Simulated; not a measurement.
# Zn/BN/Cu: predicting the current at a higher bias

**Method.** Plane waves with PAW datasets, PBE. The lower electrode is Zn (hcp 0001), the upper Cu (fcc 111) and the barrier 6 atomic planes of BN (zinc blende 111), 8.7 Å between the electrodes' last planes; the interfaces come from a short slab relaxed first (with D3(BJ) where the barrier is layered). Density and potential are solved under bias with the ions held; a positive bias raises the lower lead's Fermi level. The zero-bias conductance is G₀ = 7.78e13 S/m². The mesh check is the change of the current on every other mesh point.

The runs shown:

| V (V) | J (ampere/m²) | J / G₀V | mesh check (%) | lead misfit (meV) |
| --- | --- | --- | --- | --- |
| −0.50 | −3.82e13 | 0.9824 | 0 | 76 |
| +0.50 | 3.91e13 | 1.0058 | 3 | 78 |

Q: Write J = G₀V (1 + aV + bV²), the first terms of a series in the bias, fix a and b from the two rows, and predict J at +2 V.

A: The odd part gives a = (1.0058 − 0.9824) / (2 × 0.5) = 0.023 V⁻¹, and the even part b = ((1.0058 + 0.9824) / 2 − 1) / 0.5² = −0.024 V⁻². At 2 V the bracket is 1 + (0.047) + (−0.094) = 0.953, so J = 1.48e14 ampere/m².

What the calculation gave: The run gave 1.47e14 ampere/m² (J / G₀V = 0.944), with a mesh check of 1 %. The prediction is 1.01 times that, a miss under 10 %. The even part b rests on a departure from 1 smaller than the two mesh checks could make it, so its size and sign weren't secure.

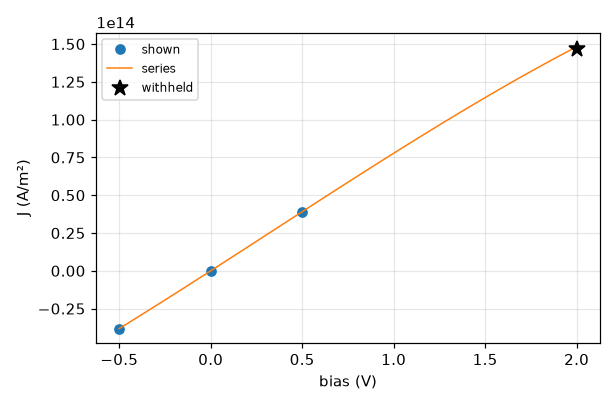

Series and withheld point.

**Limits.** The interfaces are ideal, one cell wide, strained to a common net and relaxed from one registry with their symmetry kept. No spin-orbit coupling, phonons, disorder or image charges enter. The rows shown are chosen by tests on error estimates (under 100 to 120 %), lead steps (under 150 meV, though the program warns over 25), intact interfaces and, for fits, a steady trend in the rows shown; the data set holds 87 series of this kind, and not all pass.

Wall times in the study that this comes from, which may hold more runs than are used here (PBE, cutoff 420 eV), all on 4 threads of Arm Neoverse V1, shared host:

| run | formula | atoms | k-mesh | wall time |
| --- | --- | --- | --- | --- |
| cell relaxation | Zn | 2 | 18×18×6 | 4 s |
| cell relaxation | Cu | 3 | 18×18×5 | 10 s |
| relaxation of atoms | ZnCuBN | 16 | 12×12×1 | 2 min |
| SCF and current under bias | Zn11Cu11B3N3 | 28 | 12×12×1 | 31 min |
